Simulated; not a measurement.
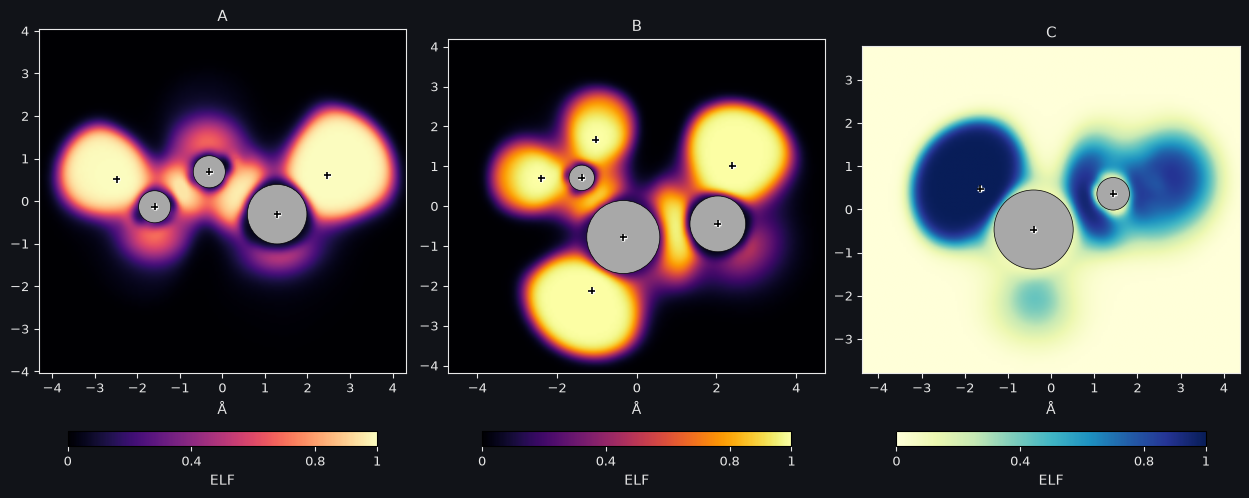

The electron localisation function of 3 systems, each on a plane through atoms (crosses mark nuclei in the plane; grey discs cover the cores).

Theory: isolated molecule in a Gaussian basis; Kohn-Sham density functional theory, functional PBE0.

System 1: C₃H₉ISi, the plane of atoms C1, C2 and Si5. Geometry: PBE0-D3(BJ)/def2-SVP; core potentials replace the inner electrons of I.

```
atom    x (Å)    y (Å)    z (Å)
   C   0.9913   0.0986   0.9037
   C   1.1498   0.2729  -0.6027
   C  -1.8366  -0.3728  -1.2587
   I   0.3764  -3.1296  -1.2529
  Si  -0.0426  -0.7253  -1.6581
   H  -0.0115   0.3985   1.2465
   H   1.1400  -0.9511   1.2015
   H   1.7219   0.7072   1.4583
   H   2.1728   0.0128  -0.9232
   H   1.0019   1.3297  -0.8942
   H   0.2356  -0.4984  -3.1072
   H  -2.0569   0.6933  -1.4329
   H  -2.5051  -0.9740  -1.8922
   H  -2.0566  -0.6078  -0.2066
```

System 2: CHFGaO (SMILES O=[C][GaH][F]) (doublet), the plane of atoms C1, Ga3 and H5. Geometry: PBE0-D3(BJ)/def2-SVP.

```json
{"atom": "C", "x (Å)": "-1.0713", "y (Å)": "-0.4352", "z (Å)": "-0.0356"}
{"atom": "F", "x (Å)": "0.5959", "y (Å)": "1.9941", "z (Å)": "-0.8021"}
{"atom": "Ga", "x (Å)": "0.7792", "y (Å)": "0.3615", "z (Å)": "-0.1729"}
{"atom": "O", "x (Å)": "-1.9127", "y (Å)": "-1.1262", "z (Å)": "-0.4040"}
{"atom": "H", "x (Å)": "1.8103", "y (Å)": "0.0413", "z (Å)": "0.9485"}
```

System 3: GaH₆NSi (SMILES [NH2][GaH][SiH3]), the plane of atoms H4, N2 and H5. Geometry: r2SCAN-D4/def2-SVP.

| atom | x (Å) | y (Å) | z (Å) |
| --- | --- | --- | --- |
| Ga | 0.8338 | 0.5895 | 0.4720 |
| N | 1.4766 | -0.4730 | -0.8500 |
| Si | 1.0033 | -0.2318 | 2.7145 |
| H | 1.8991 | -1.3837 | -0.7009 |
| H | 1.4608 | -0.2337 | -1.8366 |
| H | 0.2309 | 1.9458 | -0.0155 |
| H | 1.6490 | -1.5825 | 2.7671 |
| H | -0.3475 | -0.3495 | 3.3509 |
| H | 1.8146 | 0.6926 | 3.5694 |

### Which map belongs to which system?

Panel A is system 1, C₃H₉ISi: the plane holds C, Si and H. C–C (1.52 Å): the ELF peaks at about 0.95 between the atoms; a covalent bond. Panel B is system 3, GaH₆NSi: the plane holds Ga, N, Si and H. Ga–N (1.81 Å): the ELF peaks at about 0.85 in the valence shell of N, 0.6 Å from its nucleus, and is about 0.30 at the midpoint. Panel C is system 2, CHFGaO: the plane holds C, Ga and H. C–Ga (2.02 Å): the ELF peaks at about 0.95 in the valence shell of C, 0.7 Å from its nucleus, and is about 0.40 at the midpoint.

Time and hardware: 3 timed runs behind this (inputs of 5 to 14 atoms) needed 15 to 34 s of wall time each, on 1 to 2 threads of AMD EPYC (Zen 3) or Intel Xeon at 2.5 GHz (Skylake/Cascade Lake). Launch command of the longest: `dft run input.yaml --threads 1 --pin off --max-ram 2610MiB --events-out events.jsonl --progress --plain --runs-dir runs`. The hosts were shared, so the times are rough. The program was a development build.
